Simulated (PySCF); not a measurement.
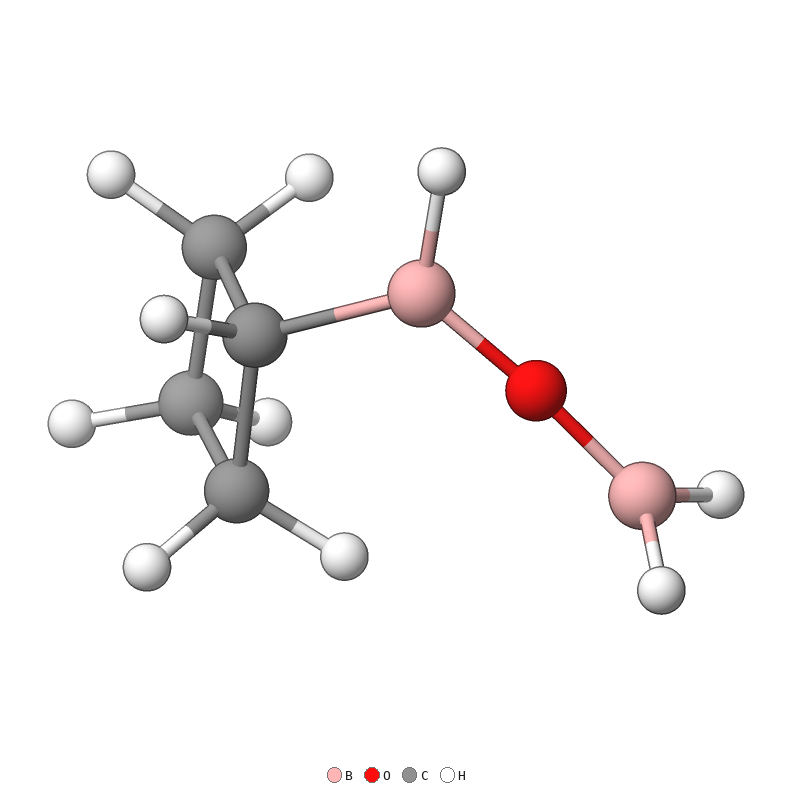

Ball-and-stick drawing of a structure. Every bond is drawn as one stick, whatever its order.

Computed geometry: GFN2-xTB optimisation. No frequency run is at hand to confirm it as a minimum.

**Give the formula.**

C4H10B2O, 17 atoms: 4 carbon, 10 hydrogen, 2 boron and 1 oxygen.

**Give the symmetry (Schoenflies symbol).**

C1.

**Give a SMILES string for it.**

BOBC1CCC1

More results for the same structure follow; atom numbers are the same in all pictures, views and colours differ.

### Shape

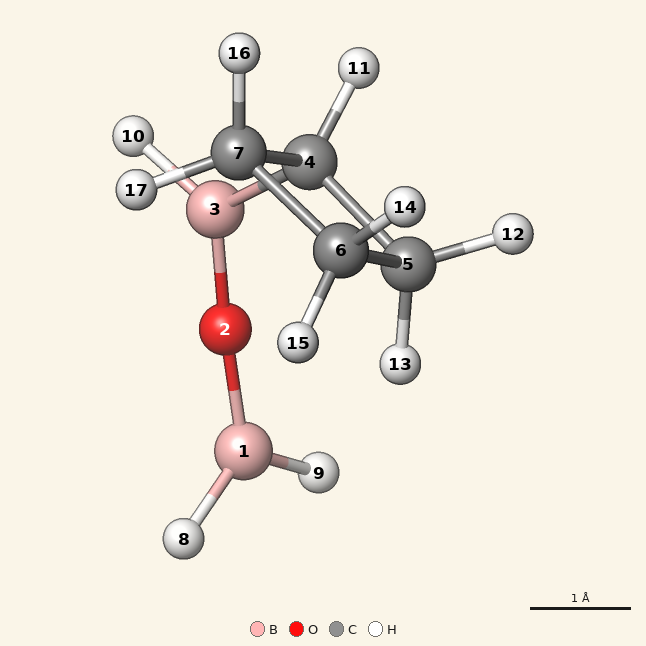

No frequency run is at hand to confirm it as a minimum.

**Describe the coordination of atom 1.**

B1 has 3 neighbours (O2 at 1.30, H8 at 1.18, H9 at 1.18 Å); the arrangement is trigonal planar.

**What is the geometry at B3?**

B3 has 3 neighbours (O2 at 1.30, C4 at 1.60, H10 at 1.18 Å); the arrangement is trigonal planar.

**What is the geometry at O2?**

O2 has 2 neighbours (B1 at 1.30, B3 at 1.30 Å); the arrangement is linear.

**What is the dihedral angle O2–B3–C4–C5?**

2° in size, that is syn (eclipsed).

### Dipole moment

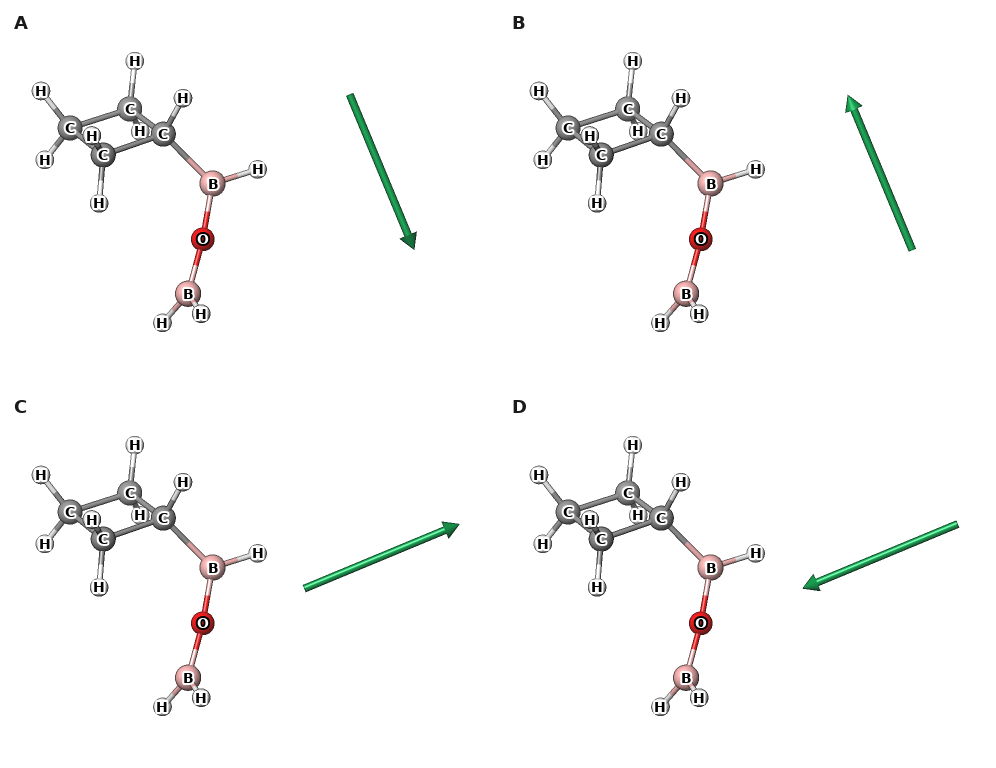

The same molecule four times, each with an arrow. No frequency run is at hand to confirm it as a minimum. Properties computed with B3LYP/pcJ-1, gas phase (PySCF 2.14.0).

**Which arrow points along the dipole moment, from the negative to the positive end?**

B. The dipole moment is 0.71 D.

### Spin–spin coupling

No frequency run is at hand to confirm it as a minimum. Method: B3LYP/pcJ-1 indirect spin-spin coupling, non-relativistic, gas phase (PySCF 2.14.0). Isotopes: 11B, 13C, 1H, 17O.

Give the spin–spin coupling constants of these pairs, with the number of bonds between them: B1/H8, B3/C4, B3/C5, B3/H17, B3/H12.

```tsv
pair	bonds apart	J (Hz)
B1, H8	1	146.5
B3, C4	1	57.0
B3, C5	2	−2.7
B3, H17	3	6.8
B3, H12	3	3.5
```

### Quadrupole coupling

No frequency run is at hand to confirm it as a minimum. Electric field gradients from the ground-state density, B3LYP/pcJ-1 (PySCF 2.14.0), non-relativistic apart from any core potentials.

Give the largest field-gradient component, the quadrupole coupling constant and the asymmetry for 11B at B1 (Q = 40.59 mb), 17O at O2 (Q = −25.6 mb), 11B at B3 (Q = 40.59 mb).

```csv
atom,V_zz (a.u.),e²qQ/h (MHz),η
B1,0.437,4.16,0.47
O2,0.718,−4.32,0.19
B3,0.422,4.02,0.48
```

The geometry is semi-empirical. Around B such bond lengths and angles can be off by a tenth of an ångström or more and by several degrees, and values that hang on the shape move with them.

Timing: the B3LYP/pcJ-1 indirect spin-spin coupling run behind this (17 atoms in its input) took 2.1 min of wall time on one thread of Arm Neoverse N1, with a peak memory of 1.1 GiB. The host was shared with other jobs, which can slow a run.
